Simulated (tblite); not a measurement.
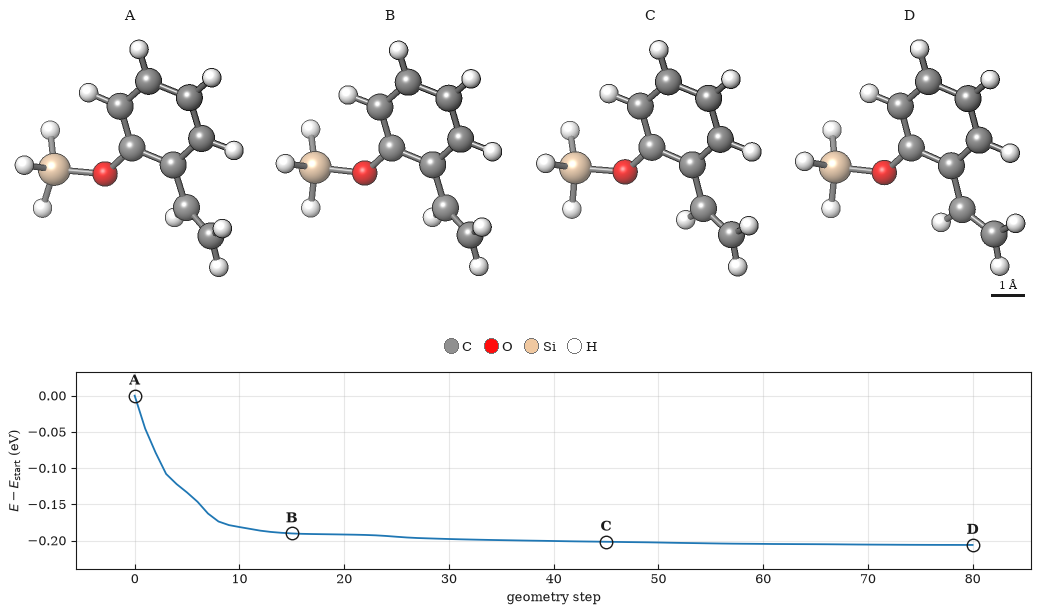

Frames of a relaxation of C₈H₁₀OSi, marked on the history of the run. A ball-and-stick model, seen at a tilt.

Computed with GFN2-xTB geometry optimisation, gas phase (tblite 0.8.0). 

Question: What happens along the run?

Answer: After 80 geometry steps the energy has fallen by 0.206 eV. The atom that moves furthest after the best rigid fit is an H atom (0.56 Å). Largest moves by element: H 0.56 Å, C 0.18 Å, Si 0.08 Å, O 0.05 Å. Some distances before and after: O–Si 1.663 → 1.624 Å, C–O 1.380 → 1.349 Å, C–C 1.357 → 1.327 Å, H–Si 1.480 → 1.454 Å. Among the angles between lasting bonds that change: O–Si–H 109.8° → 99.0°, H–Si–H 109.3° → 113.4°, C–C–H 121.7° → 118.6°. Groups turn about C–C by about 25°. From step 0 to 15: an H atom moves most (0.27 Å), energy −0.190 eV. From step 15 to 45: an H atom moves most (0.26 Å), energy −0.012 eV. From step 45 to 80: an H atom moves most (0.28 Å), energy −0.004 eV.
